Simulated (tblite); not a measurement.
# C2H7Ga (SMILES C[CH2][GaH2]), step by step

Aim: energy and forces (GFN2-xTB), then energy and forces (GFN2-xTB), then energy and gradient (GFN2-xTB) of C2H7Ga. The setting varied is the electronic temperature. The job is set up through an ASE script.

Program for the calculation: tblite 0.8.0.

3 further runs of the same task are left out: 3 set aside as unsound or not needed.

### Step 1. The structure to begin with

The species is C2H7Ga (10 atoms), meant as a singlet with charge 0. SMILES: `C[CH2][GaH2]`. The shape comes from GFN2-xTB, which is rough for such elements, and wasn't checked as a minimum.

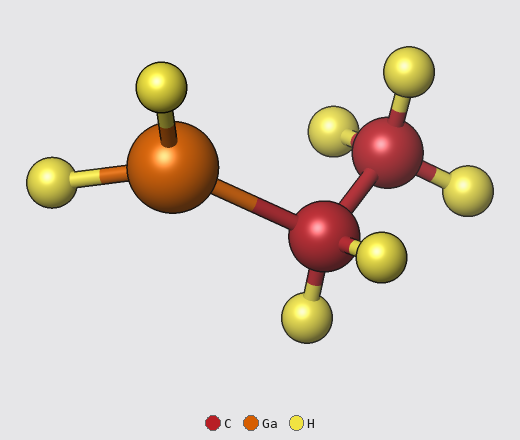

The structure, seen from a chosen angle (carbon red, gallium orange, hydrogen yellow).

### Step 2. Energy and gradient at GFN2-xTB (electronic temperature 50 K) (run 1)

Contents of start.xyz:

```xyz
10

C     -1.058920     0.450370    -0.650420
C     -0.116850    -0.687510    -0.220410
Ga     1.392540    -0.002990     0.967150
H     -1.869060     0.068970    -1.273780
H     -0.515620     1.205970    -1.221510
H     -1.499620     0.937700     0.221790
H     -0.697540    -1.449920     0.316750
H      0.291690    -1.172240    -1.117690
H      1.300680     0.084030     2.548760
H      2.772700     0.565630     0.429370
```

Contents of script.py:

```python
import json
import numpy as np
from ase.io import read
from tblite.ase import TBLite
from ase.units import Hartree
from ase.units import Debye

molecule = read("start.xyz")
start = molecule.get_positions()

molecule.calc = TBLite(method="GFN2-xTB", electronic_temperature=50)
print(f"E: {molecule.get_potential_energy() / Hartree:.6f} Eh")
print(f"Dipole: {np.linalg.norm(molecule.get_dipole_moment()) / Debye:.4f} D")
print("Charges:", np.round(molecule.get_charges(), 4))
print("Forces (eV/angstrom):")
for a, F in zip(molecule, molecule.get_forces()):
    print(f"{a.symbol:<2} {F[0]:11.6f} {F[1]:11.6f} {F[2]:11.6f}")
json.dump(dict(energy=molecule.get_potential_energy(), forces=molecule.get_forces().tolist(), dipole=molecule.get_dipole_moment().tolist(), charges=molecule.get_charges().tolist(),
               symbols=molecule.get_chemical_symbols(), start=start.tolist(), final=molecule.positions.tolist()), open("results.json", "w"))
```

The run is started by

```
$ python script.py
```

The program printed:

```text
------------------------------------------------------------
  cycle        total energy    energy error   density error
------------------------------------------------------------
      1     -8.907598756601  -9.0127315E+00   4.9520629E-01
      2     -8.985687138828  -7.8088382E-02   3.5757730E-01
      3     -8.984743145277   9.4399355E-04   1.4582359E-01
      4     -8.995844451221  -1.1101306E-02   3.2454924E-02
      5     -8.997557417610  -1.7129664E-03   4.7053047E-03
      6     -8.997584821582  -2.7403972E-05   1.9542243E-03
      7     -8.997584915220  -9.3637905E-08   8.4549205E-04
      8     -8.997585605292  -6.9007197E-07   2.9474366E-04
      9     -8.997585714649  -1.0935669E-07   6.3414905E-05
     10     -8.997585714531   1.1740475E-10   2.3224591E-05
     11     -8.997585715356  -8.2462748E-10   2.1236898E-06
------------------------------------------------------------

 total:                                   0.006 sec
E: -8.997586 Eh
Dipole: 1.8495 D
Charges: [-0.0877 -0.1175  0.1468  0.0416  0.0428  0.0421  0.0599  0.0591 -0.094
 -0.0931]
Forces (eV/angstrom):
C    -0.008296    0.009359   -0.005691
C     0.011637   -0.002735    0.000510
Ga   -0.002751   -0.000904    0.000100
H     0.007720    0.004710    0.002862
H    -0.004637   -0.005004    0.008718
H     0.002621   -0.005113   -0.008404
H    -0.003958   -0.002226    0.001385
H    -0.002736    0.000601    0.001362
H     0.001961    0.001399    0.002205
H    -0.001560   -0.000088   -0.003047
```

It took 1.2 s on 1 thread of Intel Xeon at 2.70GHz, shared host.

### Step 3. Energy and forces at GFN2-xTB (run 2)

Contents of molecule.xyz:

```xyz
10

C     -1.058920     0.450370    -0.650420
C     -0.116850    -0.687510    -0.220410
Ga     1.392540    -0.002990     0.967150
H     -1.869060     0.068970    -1.273780
H     -0.515620     1.205970    -1.221510
H     -1.499620     0.937700     0.221790
H     -0.697540    -1.449920     0.316750
H      0.291690    -1.172240    -1.117690
H      1.300680     0.084030     2.548760
H      2.772700     0.565630     0.429370
```

Contents of run.py:

```python
"""GFN2-xTB energy and gradient with ASE"""
import json
import numpy as np
from ase.io import read
from tblite.ase import TBLite
from ase.units import Debye

molecule = read("molecule.xyz")
start = molecule.get_positions()

molecule.calc = TBLite(method="GFN2-xTB", charge=0, electronic_temperature=300)
print(f"E: {molecule.get_potential_energy():.6f} eV")
print(f"Dipole: {np.linalg.norm(molecule.get_dipole_moment()) / Debye:.4f} D")
print("Charges:", np.round(molecule.get_charges(), 4))
print("Forces (eV/angstrom):")
for a, F in zip(molecule, molecule.get_forces()):
    print(f"{a.symbol:<2} {F[0]:11.6f} {F[1]:11.6f} {F[2]:11.6f}")
json.dump(dict(energy=molecule.get_potential_energy(), forces=molecule.get_forces().tolist(), dipole=molecule.get_dipole_moment().tolist(), charges=molecule.get_charges().tolist(),
               symbols=molecule.get_chemical_symbols(), start=start.tolist(), final=molecule.positions.tolist()), open("results.json", "w"))
```

The run is started by

```
$ python run.py
```

The program printed:

```text
------------------------------------------------------------
  cycle        total energy    energy error   density error
------------------------------------------------------------
      1     -8.907598756601  -9.0127315E+00   4.9520629E-01
      2     -8.985687138828  -7.8088382E-02   3.5757730E-01
      3     -8.984743145277   9.4399355E-04   1.4582359E-01
      4     -8.995844451221  -1.1101306E-02   3.2454924E-02
      5     -8.997557417610  -1.7129664E-03   4.7053047E-03
      6     -8.997584821582  -2.7403972E-05   1.9542243E-03
      7     -8.997584915220  -9.3637905E-08   8.4549205E-04
      8     -8.997585605292  -6.9007197E-07   2.9474366E-04
      9     -8.997585714649  -1.0935669E-07   6.3414905E-05
     10     -8.997585714531   1.1740475E-10   2.3224591E-05
     11     -8.997585715356  -8.2462748E-10   2.1236898E-06
------------------------------------------------------------

 total:                                   0.006 sec
E: -244.836778 eV
Dipole: 1.8495 D
Charges: [-0.0877 -0.1175  0.1468  0.0416  0.0428  0.0421  0.0599  0.0591 -0.094
 -0.0931]
Forces (eV/angstrom):
C    -0.008296    0.009359   -0.005691
C     0.011637   -0.002735    0.000510
Ga   -0.002751   -0.000904    0.000100
H     0.007720    0.004710    0.002862
H    -0.004637   -0.005004    0.008718
H     0.002621   -0.005113   -0.008404
H    -0.003958   -0.002226    0.001385
H    -0.002736    0.000601    0.001362
H     0.001961    0.001399    0.002205
H    -0.001560   -0.000088   -0.003047
```

It took 1.2 s on 1 thread of Intel Xeon at 2.70GHz, shared host.

### Step 4. Energy and gradient at GFN2-xTB (electronic temperature 1000 K) (run 3)

Contents of input.xyz:

```xyz
10

C     -1.058920     0.450370    -0.650420
C     -0.116850    -0.687510    -0.220410
Ga     1.392540    -0.002990     0.967150
H     -1.869060     0.068970    -1.273780
H     -0.515620     1.205970    -1.221510
H     -1.499620     0.937700     0.221790
H     -0.697540    -1.449920     0.316750
H      0.291690    -1.172240    -1.117690
H      1.300680     0.084030     2.548760
H      2.772700     0.565630     0.429370
```

Contents of calc.py:

```python
import json
import numpy as np
from ase.io import read
from tblite.ase import TBLite
from ase.units import Debye

system = read("input.xyz")
start = system.get_positions()

system.calc = TBLite(method="GFN2-xTB", charge=0, electronic_temperature=1000)
print(f"Energy: {system.get_potential_energy():.6f} eV")
print(f"Dipole: {np.linalg.norm(system.get_dipole_moment()) / Debye:.4f} D")
print("Charges:", np.round(system.get_charges(), 4))
print("Forces (eV/angstrom):")
for a, F in zip(system, system.get_forces()):
    print(f"{a.symbol:<2} {F[0]:11.6f} {F[1]:11.6f} {F[2]:11.6f}")
json.dump(dict(energy=system.get_potential_energy(), forces=system.get_forces().tolist(), dipole=system.get_dipole_moment().tolist(), charges=system.get_charges().tolist(),
               symbols=system.get_chemical_symbols(), start=start.tolist(), final=system.positions.tolist()), open("results.json", "w"))
```

The run is started by

```
$ python calc.py
```

The program printed:

```text
------------------------------------------------------------
  cycle        total energy    energy error   density error
------------------------------------------------------------
      1     -8.907598756601  -9.0127315E+00   4.9520629E-01
      2     -8.985687138828  -7.8088382E-02   3.5757730E-01
      3     -8.984743145276   9.4399355E-04   1.4582359E-01
      4     -8.995844451221  -1.1101306E-02   3.2454924E-02
      5     -8.997557417610  -1.7129664E-03   4.7053047E-03
      6     -8.997584821582  -2.7403972E-05   1.9542243E-03
      7     -8.997584915220  -9.3637921E-08   8.4549205E-04
      8     -8.997585605292  -6.9007196E-07   2.9474366E-04
      9     -8.997585714649  -1.0935670E-07   6.3414905E-05
     10     -8.997585714531   1.1740831E-10   2.3224591E-05
     11     -8.997585715356  -8.2462215E-10   2.1236898E-06
------------------------------------------------------------

 total:                                   0.005 sec
Energy: -244.836778 eV
Dipole: 1.8495 D
Charges: [-0.0877 -0.1175  0.1468  0.0416  0.0428  0.0421  0.0599  0.0591 -0.094
 -0.0931]
Forces (eV/angstrom):
C    -0.008296    0.009359   -0.005691
C     0.011637   -0.002735    0.000510
Ga   -0.002751   -0.000904    0.000100
H     0.007720    0.004710    0.002862
H    -0.004637   -0.005004    0.008718
H     0.002621   -0.005113   -0.008404
H    -0.003958   -0.002226    0.001385
H    -0.002736    0.000601    0.001362
H     0.001961    0.001399    0.002205
H    -0.001560   -0.000088   -0.003047
```

Wall time 1.2 s (1 thread of Intel Xeon at 2.70GHz, shared host).

### Step 5. Results

| quantity | value |
| --- | --- |
| run 1, GFN2-xTB: total energy | -8.99759 Eh |
| run 1, GFN2-xTB: dipole moment | 1.85 D |
| run 1, GFN2-xTB: largest force on an atom | 0.014 eV/Å |

What this shows: Mulliken charges (run 1, GFN2-xTB) run from -0.12 on C2 to +0.15 on Ga3. Mulliken charges (run 3, GFN2-xTB) run from -0.12 on C2 to +0.15 on Ga3.
